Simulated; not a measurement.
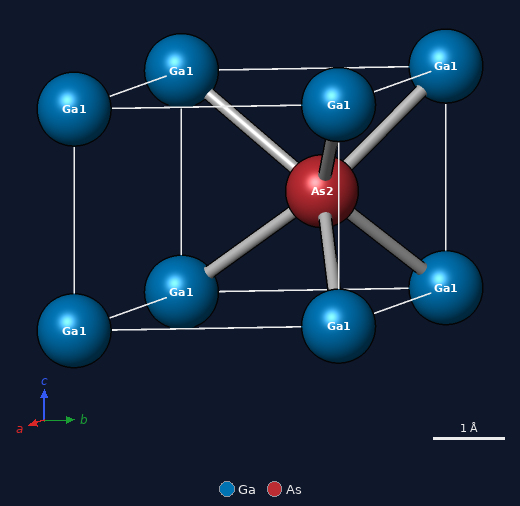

Fig. 1: The structure as given in the input (ball-and-stick view of the cell of the calculation, seen slightly off an axis; atoms are numbered from 1 in the order of the input).

Single-point calculation, with input and output: GaAs

The run: single-point calculation of GaAs (2 atoms in the cell). Method and program: DFT, LDA, all-electron LAPW.

**The input**
```yaml
crystal:
  lattice:
    - [3.7885195397, 0.0, 0.0]
    - [-1.8942597698, 3.2809541641, 0.0]
    - [0.0, 0.0, 3.1964837929]
  atoms:
    - { symbol: Ga, position: [0.0, 0.0, 0.0] }
    - { symbol: As, position: [0.3333333333, 0.6666666667, 0.5] }
  symmetry: { detect: false }
kpoints:
  mp_grid: { grid: [13, 13, 11] }
scf:
  occupations: { method: fermi_dirac, width: 0.05 }
  algorithm: direct_min
  mixing: { algorithm: anderson, beta: 0.1, ndim: 2 }
hamiltonian:
  xc: lda
  pseudopotentials: { kind: all_electron, lapw: { basis_error: 0.0005 } }
output:
  forces: true
  stress: true
  eigenvalues: true
```

Machine: 1 thread of AMD EPYC (Zen 5), 176 GiB of memory available, shared host.

Launched with:
```bash
dft run input.yaml --threads 1 --pin off --max-ram 2048MiB --backend cpu --events-out ev --progress --plain --runs-dir out
```

**Output**
```
LAPW: plane waves up to 8.334 Å⁻¹, error target 5.0e-4 eV per atom; small_component_spin mean_spin; Ga in spheres of 1.370 Å, 21 of its electrons in bands, Dirac shells []; As in spheres of 1.339 Å, 23 of its electrons in bands, Dirac shells [] (how accurate: hamiltonian.pseudopotentials.lapw.basis_error, Limitations)
Engine: dft, x86_64-unknown-linux-gnu
Pseudopotentials: kind: all_electron
Pseudopotential: Ga, LAPW, valence charge 21, lapw/all_electron/scalar/gaussian/Ga, Koelling and Harmon's equation, gaussian nucleus
Pseudopotential: As, LAPW, valence charge 23, lapw/all_electron/scalar/gaussian/As, Koelling and Harmon's equation, gaussian nucleus
Functional definition: SPW92
  exchange = slater_x
  correlation = pw_c
Error: memory limit exceeded: the `scf loop` phase needs 5.30 GiB against the run's memory maximum of 2.00 GiB; largest carriers: free-energy minimisation 3.19 GiB, full-potential basis 0.90 GiB, full-potential states 0.60 GiB, unmodelled-tail allowance 0.28 GiB, wavefunctions 0.27 GiB; a smaller basis.ecutwfc or, where none is typed, a larger hamiltonian.pseudopotentials.lapw.basis_error lowers the `full-potential` rows, and so do fewer k-points and bands; wavefunction blocks cannot be spilled: direct minimisation (scf.algorithm: direct_min) keeps further sets of wavefunction blocks in memory
with nothing else changed it takes a maximum of at least 5.31 GiB, with nothing to spare, and 5.84 GiB leaves up to a tenth: --max-ram 5.84GiB where that set the maximum, else more of the term that did, and with no share typed, where 5.84 GiB is over 0.88 of the host's memory or its container's limit, a share of 0.88 or more that holds the maximum too (--max-ram-frac F), where one does; The budget is ten elevenths of this run's memory maximum, which was set by `override`, `--max-ram`. Only more of that lifts it, as far as the next of its terms, where there is one: `probe`, the memory found free on the host or within its container's limit (plus what this process already holds); `hard-limit-fraction`, `--max-ram-frac`'s share of the host's memory or its container's limit, at most the whole. Or run on fewer --threads (every phase holds memory for each worker), or reduce the deck (k-points, bands, cutoff, basis.xc_grid; a resume cannot: its deck is fixed); --dry-run prints the memory plan (there is none under scf.eigensolver.kind: dense, nor of a phonons: deck that is refused for the q-mesh of its integrals; under relax.cell it leaves out what runs after the relaxation; the manual's page Python interface lists what else it leaves out, under The engine at run.memory_plan())
```

**What the run reported**

```json
{"quantity": "outcome", "value": "refused by the program"}
{"quantity": "space group (tolerance 0.01 Å)", "value": "P-6m2 (187)"}
```

**Diagnosis**

Settings chosen away from the usual ones: scf.algorithm = "direct_min", crystal.symmetry = {"detect": false}, scf.mixing.algorithm = "anderson", scf.mixing.beta = 0.1, scf.mixing.ndim = 2. The program refused the input: “memory limit exceeded: the `scf loop` phase needs 5.30 GiB against the run's memory maximum of 2.00 GiB; largest carriers: free-energy minimisation 3.19 GiB, full-potential basis 0.90 GiB, full-potential states 0.60 GiB, unmodelled-tail allowance 0.28 GiB, wavefunctions 0.27 GiB …”

Cost: the run behind this (2 atoms in its input) lasted 0.42 s of wall time on one thread of AMD EPYC 9R45 (Zen 5). The machine was shared with other jobs. The program was a development build.
